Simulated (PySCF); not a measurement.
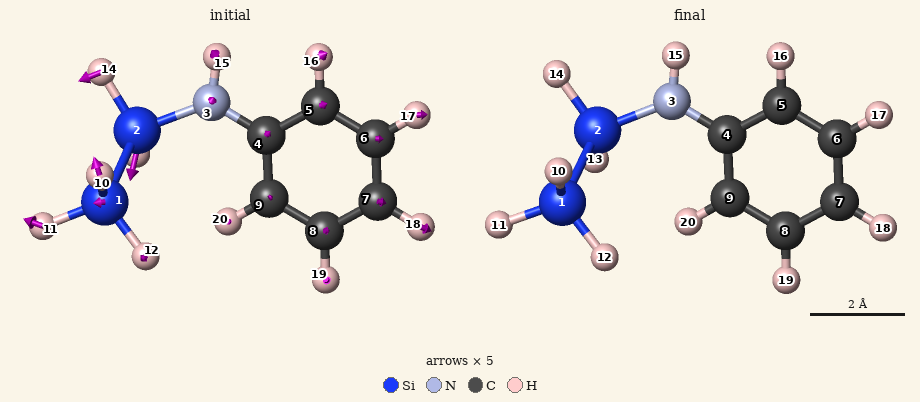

The structure of C6H11NSi2 before (left) and after (right) a relaxation, at one scale. The purple arrows give the displacements, magnified 5 times.

Style: ball-and-stick. Shown face on.

The start comes from GFN2-xTB.

All numbers below come from PBE0-D3(BJ)/def2-SVP geometry optimisation, gas phase in PySCF 2.14.0, density-fitted response routines. 

> Describe what moved and what it gained.

H13 moves most after the best rigid fit: 0.12 Å. Largest moves by element: H 0.12 Å, Si 0.05 Å, C 0.04 Å, N 0.04 Å. Near-neighbour distances that change, for instance: Si1–Si2 2.314 → 2.354 Å, Si1–H10 1.467 → 1.496 Å, Si1–H12 1.467 → 1.494 Å, Si2–N3 1.738 → 1.752 Å. Bond angles that change, for instance: Si1–Si2–H13 114.2° → 109.4°, Si1–Si2–H14 114.1° → 109.7°, N3–Si2–H13 108.0° → 111.7°. After 6 geometry steps the energy has fallen by 14.0 kJ/mol. Largest force component: 0.53 eV/Å at the start, 0.019 eV/Å at the end. The run took about 4 core-minutes on a shared host.
